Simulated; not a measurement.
Consider Rb2CoF6 (started from the K2PtCl6 type) (Fm-3m).

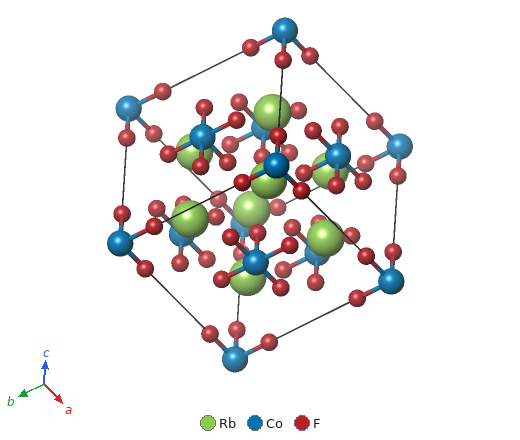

The structure (rubidium green, cobalt blue, fluorine red). Some periodic images of atoms are drawn too.

The structure was built from a prototype and need not be the compound's stable phase.

```yaml
crystal:
  lattice:
    - [4.05546, 0.00000, 4.05546]
    - [4.05546, 4.05546, 0.00000]
    - [0.00000, 4.05546, 4.05546]
  atoms:
    - { symbol: Rb, position: [0.25000, 0.25000, 0.25000] }
    - { symbol: Rb, position: [0.75000, 0.75000, 0.75000] }
    - { symbol: Co, position: [0.00000, 0.00000, 0.00000] }
    - { symbol: F, position: [0.21829, 0.21829, 0.78171] }
    - { symbol: F, position: [0.78171, 0.78171, 0.21829] }
    - { symbol: F, position: [0.21829, 0.78171, 0.21829] }
    - { symbol: F, position: [0.78171, 0.21829, 0.78171] }
    - { symbol: F, position: [0.78171, 0.21829, 0.21829] }
    - { symbol: F, position: [0.21829, 0.78171, 0.78171] }
```

The structure was relaxed with LDA. The structure type comes from a generator and need not be one that this composition takes. The structure was generated from a model, not taken from a measurement. The runs that relaxed it are not among those shown. The program's search for lower electronic states was switched off, so nothing shows that the state found is the lowest. PAW set soft_2, made with PBE.

A constrained-RPA run (non-magnetic LDA; Co d, bands v3 to c2, 4×4×4 mesh, medium accuracy) builds 5 functions on bands 2.5 eV wide, with 5.0 electrons in the window. The bare on-site interaction is 17.5 eV and the bare J 0.53 eV.

Question: Estimate U, U′ and J.

On the Co d shell, U = 5.56 eV (32 % of the bare value), U′ = 4.66 eV, J = 0.40 eV.

The parent state is non-magnetic and the interaction static (zero frequency); U depends on the window and the orbitals, so it belongs to this model alone.

Cost of the run (SCF and constrained RPA, LDA, Rb2CoF6, 9 atoms, k-mesh 8×8×8, cutoff 420 eV, screening k-mesh 4×4×4): 3.6 min of wall time on 4 threads of Arm Neoverse V2, shared host.

[Paths, hosts, dates, memory and timing lines, banners, echoed tables and standing remarks are left out of the program output.]

[Logs are printed without paths, hosts, clocks, repeated set-up lines and the standing remarks that a program may print on its own settings, such as how far it seeks lower states.]

[Runs of the session that timed out or met a known fault of the program may be left out.]

[Hosts, paths, dates, database ids (printed as entryN), source tags and the programs' standing remarks are cut or masked in the printed files.]
